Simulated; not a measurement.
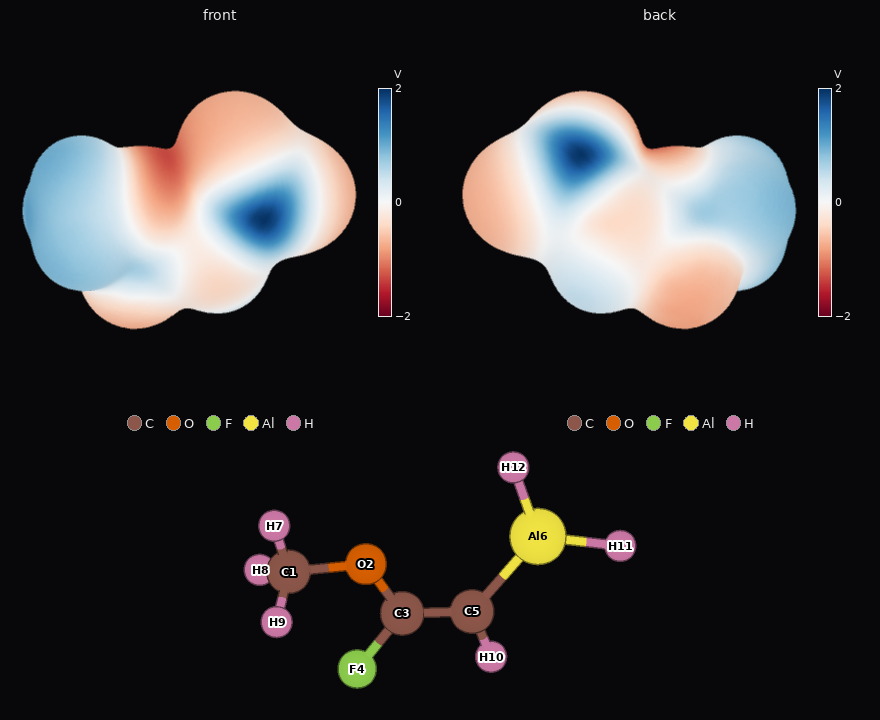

The picture shows: C3H6AlFO (SMILES COC(F)=[CH][AlH2]). The electrostatic potential painted on the density surface at 0.001 e/bohr³, seen from the front and from behind; the colour scale runs from red (negative) to blue (positive). The bare structure is drawn below in the same view.

Level of theory: RKS CAM-B3LYP-D4/6-31G.

```xyz
12

C    -1.6772    0.9871   -1.6057
O    -0.2992    0.5731   -1.3751
C     0.0649    0.0459   -0.1833
F    -1.0008    0.0322    0.7143
C     1.2747   -0.4088    0.1402
Al    2.7958   -0.4429   -1.0405
H    -1.6774    1.3713   -2.6220
H    -2.3553    0.1374   -1.5183
H    -1.9673    1.7668   -0.9008
H     1.3655   -0.7802    1.1561
H     4.1669   -1.0035   -0.4328
H     2.7239    0.0482   -2.5571
```

> Where is the surface potential most negative and most positive?

The most negative region (about −1.2 V) lies over O2, the most positive (about +1.9 V) over Al6. O2 is a likely acceptor of a hydrogen bond.

Run time: the CAM-B3LYP-D4/6-31G relaxation behind this (12 atoms in its input) took 39 s of wall time on one thread of Arm Neoverse V2, with a peak memory of 0.19 GiB. The host was shared, so the time is rough. The program was a development build.
